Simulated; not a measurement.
# From PBE to G0W0: SnS2 (1T monolayer)

Wanted: the gap of SnS2 (1T monolayer) with a many-body correction, and the time that it takes.

Main program and level: unnamed code; PBE, then G0W0 on it, plane waves, PAW.

## Step 1: Set-up

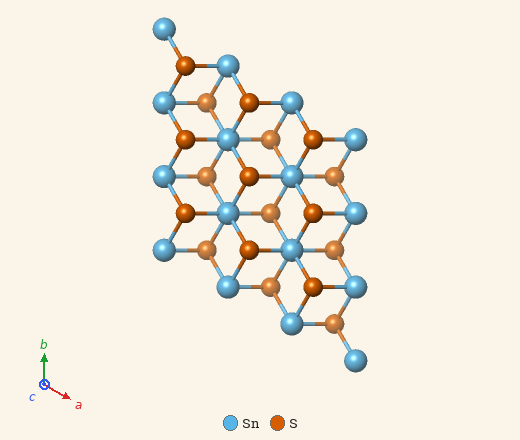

The cell as given, from above (tin blue, sulfur orange). 3×3×1 cells are drawn. Some periodic images of atoms are drawn too.

The cell holds 3 atoms: 1 Sn and 2 S. Cell: a = 3.700 Å, b = 3.700 Å, c = 33.000 Å, α = 90.0°, β = 90.0°, γ = 120.0°. Vacuum lies along c.

The start is a generated structure, not a measured one. At the settings of the band run the largest force is still 0.07 eV/Å. The Coulomb interaction is cut off across the vacuum.

## Step 2: Relaxation

The structure is relaxed first.

This step: DFT, PBE-D3(BJ), plane waves, PAW; PAW set soft_1.

Contents of input.yaml:

```yaml
crystal:
  lattice:
    - [3.7, 0.0, 0.0]
    - [-1.85, 3.204293994, 0.0]
    - [0.0, 0.0, 33.0]
  atoms:
    - { symbol: Sn, position: [0.0, 0.0, 0.5] }
    - { symbol: S, position: [0.3333333333, 0.6666666667, 0.5439393939] }
    - { symbol: S, position: [0.6666666667, 0.3333333333, 0.4560606061] }
  periodic: [true, true, false]
kpoints:
  mp_grid: { grid: [6, 6, 1] }
hamiltonian:
  xc: pbe
  dispersion: d3bj
  pseudopotentials: { kind: paw, paw: { folder: soft_1 } }
scf:
  occupations: { method: fermi_dirac, width: 0.02 }
relax:
  f_tol: 0.01
  max_steps: 100
  cell: {}
```

Command:

```
$ dft run input.yaml --threads 3 --pin off --max-ram 92160MiB --backend cuda --events-out ev --progress --plain --runs-dir out --devices 1 --max-vram 13GiB
```

Numbers of over 12 decimals in the logs are rounded to 6 here.

Log:

```text
GPUs: using 1 of 1 available (devices: 1).
Engine: dft, x86_64-unknown-linux-gnu
Pseudopotentials: kind: paw
Pseudopotential: Sn, paw, valence charge 14, recommended cutoff 420 eV (normal), soft_1/Sn.paw
Pseudopotential: S, paw, valence charge 6, recommended cutoff 420 eV (normal), soft_1/S.paw
Functional definition: PBE
  parameter kappa = 0.804
  parameter beta = 0.066725
  exchange = pbe_x(kappa = kappa, mu = beta*pi^2/3)
  correlation = pbe_c(beta = beta)
device memory: the entry about to start is reckoned to put 2.3 GiB on a device that reports 42.0 GiB free (of which the cap on the GPU budget leaves the run 13.0 GiB)
GPU FFT provider: cuFFT
GPU libraries: cuBLAS 13.8.2, cuFFT 12.4.0, cuSOLVER 12.3.4
Crystal: 3 atoms, lattice volume = 391.244 Å³
Basis set: ecut = 420 eV, 7683 PW (Γ), exchange–correlation on 50×50×450 points (8 copies of the dense FFT grid, shifted against one another)
Bands: 17, of which v1, the nominal top of the filled ones, is band 13 counted from 1 (12 counted from 0)
Symmetry: 12 space group operations
Space group: P-3m1 (ITA 164), of the structure as read, at distance tolerance 7.3e-5 Å
k-points: 7 of 36
Non-local potential: Sn, projectors of the file, l = 0: 2, l = 1: 2, l = 2: 2, l = 3: 1
Non-local potential: S, projectors of the file, l = 0: 2, l = 1: 2, l = 2: 1
PAW form: soft (Blöchl's): semilocal exchange-correlation on the pseudo side does not see the compensation charge
PAW one-centre angular grid: Sn, 590 points (default); XC on 64 Gauss nodes
PAW one-centre angular grid: S, 110 points (default); XC on 64 Gauss nodes
Initial density: superposition of atomic densities (neutral atoms: chi_scale 0, normalization atom)
Initial wavefunctions: pseudopotential atomic-orbital guess
GPU buffer pool allocated for 140625 grid points (all kernels)
GPU transforms: local potential and band sums: pruned to the plane-wave sphere, on 25×25×225
Functional: x = pbe(κ = 0.804, μ = 0.219515), c = pbe(β = 0.066725)
SCF iter   1: F=—  HF=-7830.767430 eV  |F-HF|=—  |Δ(HF+E_count)|=         —  Δρ=1.72e-2  dr2=1.84e0  ethr=3.10e-3  ⟨swp⟩=17.0  Hψ=1314  notcnv=0
preconditioner: auto → Resta (q_TF=auto, 1.736 Å⁻¹)  ε∞=1.4  [insulator: Δε(μ)=2.148 eV  Ē_g=15.630 eV  σ=0.020 eV  W_gap=1.00  n_scr=18 (ndim 8)  ℏωp=9.6 eV  f_vac=0.787  D(μ)=0.00/eV (n_scr^D=0)  ε∞_Penn≈1.4  vacuum switching on, ρ_ref=1.8e-2 e/Å³]
SCF iter   2: F=—  HF=-7830.260070 eV  |F-HF|=—  |Δ(HF+E_count)|=   5.07e-1  Δρ=7.23e-3  dr2=2.04e-1  ethr=3.10e-3  ⟨swp⟩=5.0  Hψ=395  notcnv=0
SCF iter   3: F=—  HF=-7830.229421 eV  |F-HF|=—  |Δ(HF+E_count)|=   3.06e-2  Δρ=3.54e-3  dr2=3.85e-2  ethr=7.84e-4  ⟨swp⟩=4.1  Hψ=273  notcnv=0
SCF iter   4: F=—  HF=-7830.227984 eV  |F-HF|=—  |Δ(HF+E_count)|=   1.44e-3  Δρ=1.38e-3  dr2=6.13e-3  ethr=1.48e-4  ⟨swp⟩=3.7  Hψ=288  notcnv=0
SCF iter   5: F=—  HF=-7830.227979 eV  |F-HF|=—  |Δ(HF+E_count)|=   5.53e-6  Δρ=2.37e-4  dr2=1.91e-4  ethr=2.36e-5  ⟨swp⟩=3.1  Hψ=219  notcnv=0
SCF iter   6: F=—  HF=-7830.228027 eV  |F-HF|=—  |Δ(HF+E_count)|=   4.83e-5  Δρ=5.55e-5  dr2=9.87e-6  ethr=7.35e-7  ⟨swp⟩=3.6  Hψ=291  notcnv=0
SCF iter   7: F=—  HF=-7830.228053 eV  |F-HF|=—  |Δ(HF+E_count)|=   2.59e-5  Δρ=6.39e-6  dr2=1.79e-7  ethr=3.80e-8  ⟨swp⟩=3.3  Hψ=278  notcnv=0
SCF iter   8: F=-7830.228053 eV  HF=-7830.228053 eV  |F-HF|=5.80e-9  |Δ(HF+E_count)|=   1.25e-7  Δρ=1.22e-6  dr2=5.21e-9  ethr=3.85e-10  ⟨swp⟩=8.0  Hψ=617  notcnv=0
SCF 1 converged in 8 iterations: F = -7830.228053 eV  dr2 = 5.21e-9
  greatest PAW one-centre occupation: 0.993 electrons in one spin orbital (limit 2), on the Sn atom at site 0 (counted from 0), in its partial waves of l = 2
relax step   1: F+E_penalty+E_count = -7830.22805290 eV  Δ(F+E_penalty+E_count) = +0.000e0 eV  max|allowed force component| = 2.246e-1 eV/Å  Δτ_max = 0.0000 Å  P = -0.394 N/m  Ω = 391.244 Å³  fix = [c, alpha, beta]  reactions: c +0.000 N/m  (8 SCF iters, dr2 threshold 1.00e-7 eV, accepted)
[...]
relax step   2: F+E_penalty+E_count = -7830.22189264 eV  Δ(F+E_penalty+E_count) = +6.160e-3 eV  max|allowed force component| = 4.099e-1 eV/Å  Δτ_max = 0.0752 Å  P = -0.415 N/m  Ω = 382.004 Å³  energy of the carried Pulay correction = +1.291e-4 eV  fix = [c, alpha, beta]  (7 SCF iters, dr2 threshold 3.00e-7 eV, rejected (line search))
[...]
relax step   3: F+E_penalty+E_count = -7830.23795521 eV  Δ(F+E_penalty+E_count) = -9.902e-3 eV  max|allowed force component| = 2.244e-2 eV/Å  Δτ_max = 0.0322 Å  P = -0.245 N/m  Ω = 385.917 Å³  energy of the carried Pulay correction = +7.403e-5 eV  fix = [c, alpha, beta]  reactions: c -0.000 N/m  (9 SCF iters, accepted)
[...]
relax step   4: F+E_penalty+E_count = -7830.23828565 eV  Δ(F+E_penalty+E_count) = -3.304e-4 eV  max|allowed force component| = 1.811e-2 eV/Å  Δτ_max = 0.0014 Å  P = -0.109 N/m  Ω = 384.806 Å³  energy of the carried Pulay correction = +8.961e-5 eV  fix = [c, alpha, beta]  reactions: c -0.000 N/m  (4 SCF iters, dr2 threshold 9.03e-8 eV, accepted)
[...]
relax step   5: F+E_penalty+E_count = -7830.23837228 eV  Δ(F+E_penalty+E_count) = -8.663e-5 eV  max|allowed force component| = 1.563e-4 eV/Å  Δτ_max = 0.0007 Å  P = -0.006 N/m  Ω = 384.199 Å³  energy of the carried Pulay correction = +9.813e-5 eV  fix = [c, alpha, beta]  reactions: c -0.000 N/m  (5 SCF iters, dr2 threshold 2.05e-8 eV, accepted)
[...]
relax step   6: F+E_penalty+E_count = -7830.23827795 eV  Δ(F+E_penalty+E_count) = +9.433e-5 eV  max|allowed force component| = 1.421e-4 eV/Å  Δτ_max = 0.0000 Å  P = -0.007 N/m  Ω = 384.199 Å³  fix = [c, alpha, beta]  reactions: c -0.000 N/m  stress off target by 6.62e-3 N/m on what of the cell is left free  SCF on the basis re-selected at this cell (its energy is not comparable with the rows above)  (7 SCF iters)
basis re-selected at this cell: Δ(F+E_penalty+E_count) = +9.433e-5 eV, ΔP = -0.001 N/m vs the last step (what re-selecting the basis moved, of the pressure what is left beyond the Pulay correction that the steps carried, after the strain that the cell walked since its last selection, with what the two solves' SCF thresholds leave and, on support functions, any second-order correction that the steps lacked; it is no m [...]
SCF converged after 7 iterations
Free energy (F): -7830.238278 eV
Harris-Foulkes:  -7830.238278 eV  (|F-HF|=2.73e-11)
Internal energy: -7830.238278 eV  (E = F + TS)
E sigma→0 (E₀):  -7830.238278 eV
Fermi energy:    -5.975366 eV
--- Per-component energies (eV) ---
  E_band       = -458.775715
  E_kinetic    = 378.613787
  E_local      = -37783.806778  (includes V_loc(G=0)·N_el)
  E_nonlocal   = 214.308886
  E_hartree    = 18661.188050
  E_xc         = -302.105690
  E_vxc        = -243.763105  (∫ρ·V_xc dr)
  E_paw        = -5589.122339  (= ΣΔE_a)
  E_vpaw       = -346.504843  (= ΣTr[D̂ρ^β])
  E_aug_tail   = 0.000294  (compensation charges beyond the density's cutoff)
  E_ewald      = 16591.380559
  E_disp       = -0.695046  (pairwise vdW)
  E_smearing   = -0.000000  (= −TS)
  E_closure    = -0.000000  (closes the sum)
  Σ components = -7830.238278   (vs F -7830.238278, Δ=0.00e0)
--- Forces (eV/Å), atoms counted from 1 ---
  atom   1  Sn     0.00000000    -0.00000000     0.00000000
  atom   2  S     -0.00000000     0.00000000    -0.00014207
  atom   3  S      0.00000000    -0.00000000     0.00014207
  max |Σ_I F_I| component: 2.10e-30 eV/Å
--- 2D stress c σ (N/m, compression-positive) ---
       -0.006617       0.000000      -0.000000
        0.000000      -0.006617      -0.000000
       -0.000000      -0.000000      -0.000000
  P = ½ c Tr σ = -0.0066 N/m
--- Band table (eV; the first three rows and the last of 7) ---
  k-point 0: bands = [... 9 lower, -7.2346, -7.2346, -6.8575, -6.8575, -4.3412, -2.9109, -1.3067, -1.3067]
  k-point 1: bands = [... 9 lower, -7.8804, -7.8321, -7.4903, -6.7704, -3.8203, -2.0746, -1.1094, -0.7319]
  k-point 2: bands = [... 9 lower, -8.7781, -8.6640, -7.2882, -6.9262, -4.6831, -1.8234, -0.5616, -0.1578]
  k-point 6: bands = [... 9 lower, -10.2949, -9.8864, -7.4119, -7.4119, -4.1044, -0.6365, -0.6365, 0.7777]
--- Relaxed structure (5 steps of the walk, 4 accepted, 1 SCFs on fresh bases) ---
  F+E_penalty+E_count = -7830.23827795 eV   max|allowed force component| = 1.421e-4 eV/Å   (the final SCF, on the basis selected at the relaxed cell)
  cell:  # Å, volume = 384.1994 Å³
    - [3.666537, 0.0, 0]
    - [-1.833269, 3.175314, 0]
    - [0, 0, 33.0]
  atoms:
    - { symbol: Sn, position: [0, 0, 0.500000] }
    - { symbol: S, position: [0.333333, 0.666667, 0.544938] }
    - { symbol: S, position: [0.666667, 0.333333, 0.455062] }
```

It took 25 s on 1 × NVIDIA H100 80GB HBM3 (shared by 6 runs) with 3 threads of AMD EPYC 7R13 (Zen 3), shared host; peak memory 0.99 GiB; 44 s of CPU time.

Step by step:

```
step  energy less that of the first step (eV)  largest force component (eV/Å)  volume (Å³)
   1                                   0.0000                          0.2246       391.24
   2                                   0.0062                          0.4099       382.00
   3                                  -0.0099                          0.0224       385.92
   4                                  -0.0102                          0.0181       384.81
   5                                  -0.0103                          0.0002       384.20
  6*                                  -0.0102                          0.0001       384.20
```

Relaxation steps marked * repeat the geometry before them on a plane-wave basis chosen anew for their cell, so energy and pressure can jump there. Relaxation step 2 was tried and not accepted.

The run keeps the 12 symmetry operations that it works with, so distortions that break them were not tested.

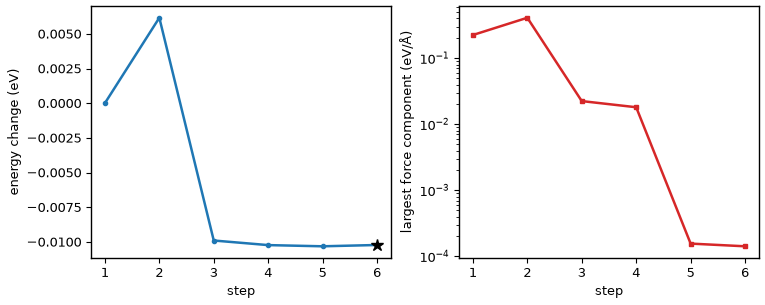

Energy and largest force along the relaxation. Stars mark steps on a basis chosen anew.

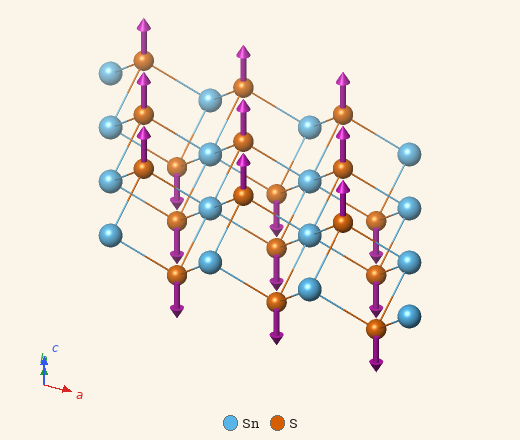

Displacements in the relaxation, exaggerated, measured against the changing cell; the longest in the cell stands for 0.03 Å. 3×3×1 cells are drawn. Some periodic images of atoms are drawn too.

```
cell as run  before  after  change
      a (Å)   3.700  3.667  -0.9 %
      b (Å)   3.700  3.667  -0.9 %
```

The atoms that moved most (Å, along periodic axes as changes of fractional coordinates times the final cell, across vacuum about the mean position):

```
atom     dx     dy      dz  length
  S2  0.000  0.000   0.033   0.033
  S3  0.000  0.000  -0.033   0.033
```

Final coordinates:

```xyz
3
Lattice="3.6665 0.0000 0.0000 -1.8333 3.1753 0.0000 0.0000 0.0000 33.0000" Properties=species:S:1:pos:R:3
Sn    0.0000    0.0000   16.5000
S     0.0000    2.1169   17.9830
S     1.8333    1.0584   15.0170
```

The program's warnings for this run: band table not solved further.

## Step 3: The PBE band structure

Levels along a band path and on the mesh show where this functional puts the band edges.

This step: DFT, PBE, plane waves, PAW; PAW set soft_1.

The cell differs from the one that the last finished run ended in (c 33.000 → 29.100 Å).

Contents of input.yaml:

```yaml
crystal:
  lattice:
    - [3.6665370503, 0.0, 0.0]
    - [-1.8332685251, 3.1753142295, 0.0]
    - [0.0, 0.0, 29.1]
  atoms:
    - { symbol: Sn, position: [0.0, 0.0, 0.5] }
    - { symbol: S, position: [0.3333333333, 0.6666666667, 0.5509605656] }
    - { symbol: S, position: [0.6666666667, 0.3333333333, 0.4490394344] }
  periodic: [true, true, false]
kpoints:
  mp_grid: { grid: [6, 6, 1] }
  band_path:
    path:
      - [0, 0, 0]
      - [0.5, 0, 0]
      - [0.3333333333333, 0.3333333333333, 0]
      - [0, 0, 0]
    npoints: 10
hamiltonian:
  xc: pbe
  pseudopotentials: { kind: paw, paw: { folder: soft_1 } }
scf:
  occupations: { method: fermi_dirac, width: 0.02 }
  n_extra_bands: 5
output:
  eigenvalues: true
  forces: true
  stress: true
  write_density: true
  write_potential: true
  elf: true
  volumetric_format: npy
```

Log:

```text
[...]
GPUs: using 1 of 1 available (devices: 1).
[...]
GPU FFT provider: cuFFT
GPU libraries: cuBLAS 13.8.2, cuFFT 12.4.0, cuSOLVER 12.3.4
Crystal: 3 atoms, lattice volume = 338.794 Å³
Basis set: ecut = 420 eV, 6577 PW (Γ), exchange–correlation on 50×50×400 points (8 copies of the dense FFT grid, shifted against one another)
Bands: 18, of which v1, the nominal top of the filled ones, is band 13 counted from 1 (12 counted from 0)
Symmetry: 12 space group operations
[...]
k-points: 7 of 36
[...]
GPU buffer pool allocated for 125000 grid points (all kernels)
[...]
SCF iter   1: F=—  HF=-7830.067152 eV  |F-HF|=—  |Δ(HF+E_count)|=         —  Δρ=1.83e-2  dr2=1.80e0  ethr=3.10e-3  ⟨swp⟩=16.4  Hψ=1367  notcnv=0
[...]
SCF iter   9: F=-7829.543229 eV  HF=-7829.543229 eV  |F-HF|=1.13e-8  |Δ(HF+E_count)|=   1.48e-7  Δρ=1.84e-6  dr2=1.18e-8  ethr=3.85e-10  ⟨swp⟩=27.0  Hψ=1583  notcnv=0
SCF 1 converged in 9 iterations: F = -7829.543229 eV  dr2 = 1.18e-8
[...]
NSCF: frozen V_eff on 31 k-points, pencils in batches of 32, up to order 80
SCF converged after 9 iterations
Free energy (F): -7829.543229 eV
[...]
Internal energy: -7829.543229 eV  (E = F + TS)
E sigma→0 (E₀):  -7829.543229 eV
Fermi energy:    -5.975205 eV
[...]
--- Forces (eV/Å), atoms counted from 1 ---
  atom   1  Sn     0.00000000     0.00000000     0.00000000
  atom   2  S     -0.00000000     0.00000000     0.07439745
  atom   3  S      0.00000000    -0.00000000    -0.07439745
  max |Σ_I F_I| component: 9.25e-18 eV/Å
--- 2D stress c σ (N/m, compression-positive) ---
        1.025013      -0.000000       0.000000
        0.000000       1.025013       0.000000
        0.000000       0.000000       0.000000
  P = ½ c Tr σ = 1.0250 N/m
--- Band table (eV; the first three rows and the last of 7) ---
  k-point 0: bands = [... 9 lower, -7.2344, -7.2344, -6.8573, -6.8573, -4.3410, -2.9108, -1.3066, -1.3066, ... 1 higher]
  k-point 1: bands = [... 9 lower, -7.8802, -7.8319, -7.4902, -6.7703, -3.8201, -2.0745, -1.1092 (-1.1092°), -0.7317, ... 1 higher]
  k-point 2: bands = [... 9 lower, -8.7780, -8.6638, -7.2880, -6.9260, -4.6829, -1.8232, -0.5615, -0.1577, ... 1 higher]
  k-point 6: bands = [... 9 lower, -10.2947, -9.8863, -7.4117, -7.4117, -4.1042, -0.6363, -0.6363, 0.7779, ... 1 higher]
  ° read free of the cell's end (the report's vacuum.weakly_bound_levels)
```

It took 9.3 s on 1 × NVIDIA H100 80GB HBM3 (shared by 6 runs) with 3 threads; peak memory 1 GiB; 13 s of CPU time.

Reading the cycles: dr2 is the Hartree energy of the density residual (eV), the measure of convergence; HF is the Harris–Foulkes estimate of the energy, which meets the free energy F at convergence.

This step gave:

| Item | Value |
| --- | --- |
| filled bands | 13 |
| gap | 1.572 eV |
| valence top at | k = (0.150, 0.000, 0.000) |
| conduction bottom at | M |
| least direct gap | 1.831 eV |
| cell height | 29.10 Å |
| thickness between outer atoms | 2.966 Å |
| ionisation potential (top face) | 6.766 eV |
| electron affinity (top face) | 5.194 eV |

Over mesh and path the gap is 1.572 eV, from k = (0.150, 0.000, 0.000) to k = (0.500, 0.000, 0.000). The least direct gap found is 1.831 eV, at k = (0.500, 0.000, 0.000). On the 6×6×1 mesh alone the same run gives 1.576 eV, so that mesh misses an edge of PBE: 1.576 − 1.572 = +0.004 eV.

The electronic bands at the labelled points (eV, zero at the top of the highest nominally filled band):

```
point  band 10  band 11  band 12  band 13  band 14  band 15  band 16  band 17
    Γ    -0.47    -0.47    -0.09    -0.09     2.42     3.85     5.46     5.46
    M    -2.21    -2.02    -0.51    -0.26     1.57     4.78     6.32     6.35
    K    -3.53    -3.12    -0.65    -0.65     2.66     6.13     6.13     7.54
    Γ    -0.47    -0.47    -0.09    -0.09     2.42     3.85     5.46     5.46
```

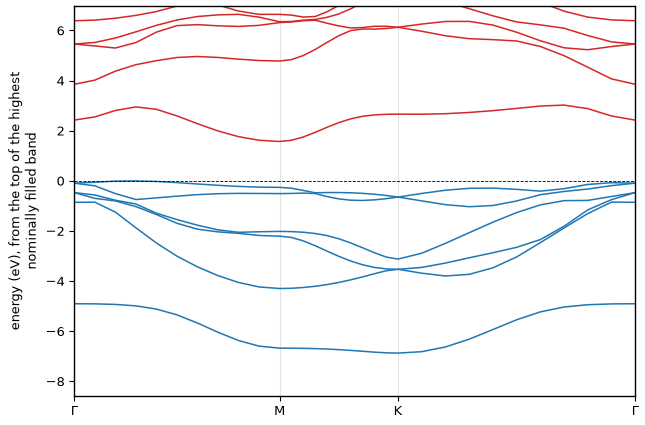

Electronic bands along the path; lines of filled and empty bands in two colours.

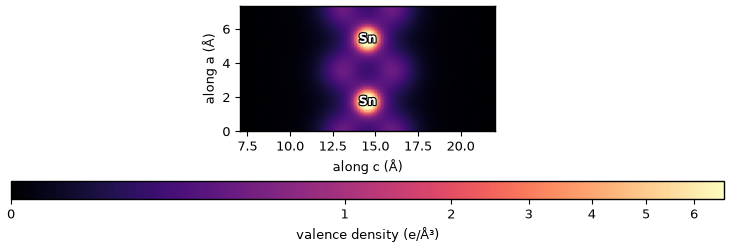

Valence density in the ca plane at fractional y = 0.000, with atoms of Sn within 0.2 Å of it. It is the smooth field of the valence electrons, not physical close to the nuclei. The map starts off the cell's origin, so that atoms lie inside it. The colour scale is stretched toward low values. The far vacuum is left out of the map.

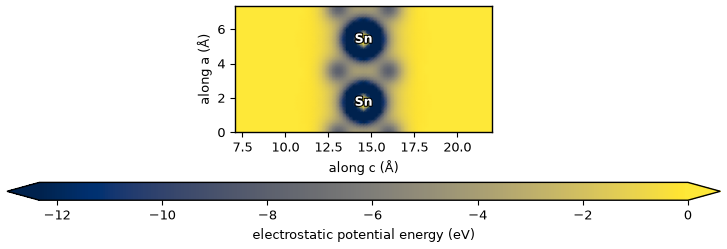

Electrostatic potential energy in the ca plane at fractional y = 0.000, with atoms of Sn within 0.2 Å of it. With pseudopotentials it is smooth inside the atoms' cores, unlike the true potential. The map starts off the cell's origin, so that atoms lie inside it. The far vacuum is left out of the map.

[end of part 1 of 2]

[Paths, hosts, dates, memory and timing lines, banners, echoed tables and standing remarks are left out of the program output.]

[Logs are printed without paths, hosts, clocks, repeated set-up lines and the standing remarks that a program may print on its own settings, such as how far it seeks lower states.]

[Runs of the session that timed out or met a known fault of the program may be left out.]

[Cells called generated may have been cut or substituted from an entry of the Crystallography Open Database or the Materials Project.]

[Hosts, paths, dates, database ids (printed as entryN), source tags and the programs' standing remarks are cut or masked in the printed files.]
